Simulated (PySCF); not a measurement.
**Geometry relaxation, with input and output: C4H4N (charge −1)**

System: C4H4N, charge −1.
Method: PBE0-D3(BJ)/ma-def2-SVP geometry optimisation, gas phase (PySCF 2.14.0).

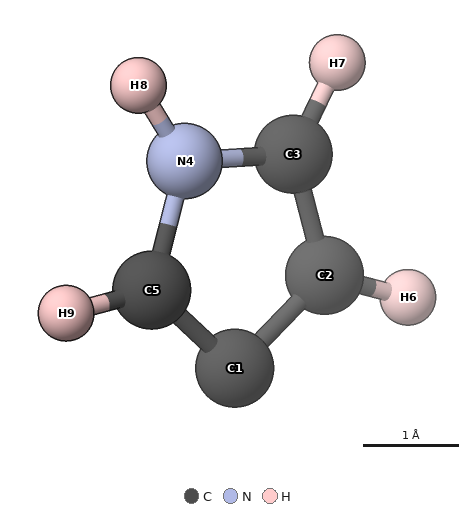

Figure 1. The input geometry (ball-and-stick view, seen at a tilt; atoms are numbered from 1 in the order of the input). Bond lengths as drawn: C–C 1.37 to 1.45 Å, C–H 1.09 Å, C–N 1.37 to 1.40 Å and H–N 1.01 Å.

## The input
```
{"job": {"xc": "PBE0", "basis": "ma-def2-SVP", "d3": "d3bj", "grid": 1, "kind": "geom"}, "charge": -1, "multiplicity": 1}
C     -0.001904    -1.195573     0.446283
C     -1.106794    -0.318178     0.096259
C     -0.673404     0.895295    -0.361306
N      0.697397     0.876925    -0.337115
C      1.070257    -0.384942     0.151615
H     -2.165196    -0.573931     0.177805
H     -1.201483     1.781935    -0.707411
H      1.293669     1.649795    -0.610150
H      2.143050    -0.574194     0.239343
```

The first line tells a small driver script what to run in PySCF; the rest is the geometry in Å.

Command:
```bash
OMP_NUM_THREADS=1 python <driver script> task.json out
```

## Output
```
step   0  E = -209.12393725  max force = 0.016502
step   1  E = -209.12473684  max force = 0.003348
step   2  E = -209.12476037  max force = 0.000312
step   3  E = -209.12476156  max force = 0.000077
optimisation converged
```

## Trajectory as extended XYZ (Å, eV, eV/Å), 4 frames, from step=0 to step=3
```
9
Properties=species:S:1:pos:R:3:forces:R:3 step=0 energy=-5690.55218
C    -0.0019   -1.1956    0.4463   -0.3832   0.0383  -0.0209
C    -1.1068   -0.3182    0.0963   -0.3108  -0.8485   0.3112
C    -0.6734    0.8953   -0.3613    0.2786   0.7875  -0.2925
N     0.6974    0.8769   -0.3371   -0.0772  -0.2526   0.1015
C     1.0703   -0.3849    0.1516    0.6748   0.3369  -0.1153
H    -2.1652   -0.5739    0.1778   -0.1970  -0.0381   0.0132
H    -1.2015    1.7819   -0.7074   -0.1515   0.1542  -0.0606
H     1.2937    1.6498   -0.6101   -0.0079  -0.1205   0.0404
H     2.1431   -0.5742    0.2393    0.1743  -0.0572   0.0231
9
Properties=species:S:1:pos:R:3:forces:R:3 step=1 energy=-5690.57394
C    -0.0056   -1.1901    0.4393    0.1222   0.0264  -0.0094
C    -1.1153   -0.3281    0.0974   -0.0210   0.0230  -0.0113
C    -0.6771    0.9077   -0.3629    0.0043  -0.0457   0.0214
N     0.6928    0.8728   -0.3295    0.0690   0.0971  -0.0355
C     1.0857   -0.3765    0.1477   -0.1722  -0.1133   0.0417
H    -2.1789   -0.5849    0.1792    0.0029  -0.0119   0.0038
H    -1.2094    1.7991   -0.7073    0.0102   0.0119  -0.0045
H     1.2996    1.6337   -0.6077   -0.0192   0.0136  -0.0063
H     2.1615   -0.5690    0.2365    0.0037  -0.0012   0.0000
9
Properties=species:S:1:pos:R:3:forces:R:3 step=2 energy=-5690.57458
C    -0.0021   -1.1926    0.4335   -0.0024   0.0013  -0.0005
C    -1.1147   -0.3302    0.0958    0.0105   0.0069  -0.0068
C    -0.6772    0.9073   -0.3595   -0.0066   0.0012   0.0050
N     0.6934    0.8768   -0.3273   -0.0161  -0.0121   0.0016
C     1.0846   -0.3777    0.1453    0.0074   0.0030   0.0011
H    -2.1774   -0.5904    0.1775    0.0013  -0.0017   0.0002
H    -1.2097    1.8004   -0.7006    0.0054  -0.0043   0.0022
H     1.2951    1.6414   -0.6054    0.0077   0.0034  -0.0015
H     2.1609   -0.5702    0.2331   -0.0071   0.0023  -0.0012
9
Properties=species:S:1:pos:R:3:forces:R:3 step=3 energy=-5690.57461
C    -0.0012   -1.1946    0.4279   -0.0024  -0.0009   0.0005
C    -1.1142   -0.3315    0.0938   -0.0007  -0.0021  -0.0025
C    -0.6779    0.9080   -0.3566    0.0001   0.0003   0.0027
N     0.6926    0.8778   -0.3252    0.0017  -0.0009  -0.0003
C     1.0848   -0.3780    0.1426    0.0012   0.0040  -0.0005
H    -2.1766   -0.5932    0.1749    0.0006   0.0003  -0.0004
H    -1.2104    1.8021   -0.6945   -0.0009   0.0007   0.0006
H     1.2946    1.6438   -0.5998   -0.0008  -0.0012   0.0002
H     2.1612   -0.5698    0.2292    0.0012   0.0000  -0.0003
```

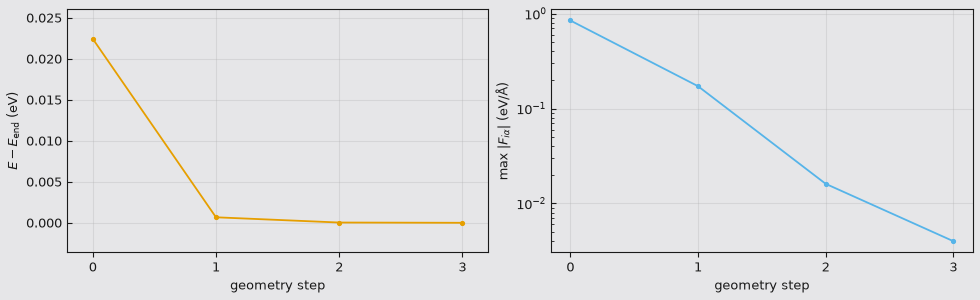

Figure 2. Progress of the relaxation, step by step (steps are counted from 0).

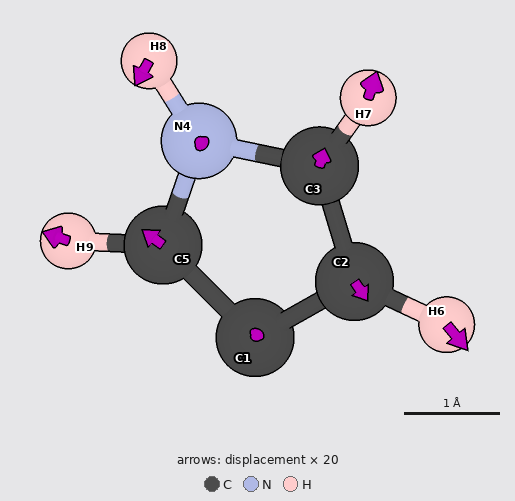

Figure 3. The starting structure with the displacements as pink arrows, magnified 20 times (ball-and-stick view, seen at a tilt). The two geometries are laid on each other by the best rigid fit. Over 3 geometry steps the energy falls by 0.022 eV. Largest force component: 0.85 eV/Å at the start, 0.004 eV/Å at the end. H6 moves most after the best rigid fit: 0.018 Å. Largest moves by element: H 0.018 Å, C 0.014 Å, N 0.008 Å. Distances before and after: C2–C3 1.367 → 1.389 Å, C1–C5 1.376 → 1.388 Å, N4–C5 1.404 → 1.396 Å, C1–C2 1.454 → 1.448 Å. (Atoms are counted from 1 in the order of the input.)

## Key numbers

```tsv
quantity	value
outcome	converged
total energy	−209.124762 hartree
point group	Cs
hardware	1 CPU thread, shared host
wall time	13 s
peak memory	0.49 GiB
```

Hardware used: one thread of Arm Neoverse V2. The machine was shared with other jobs.
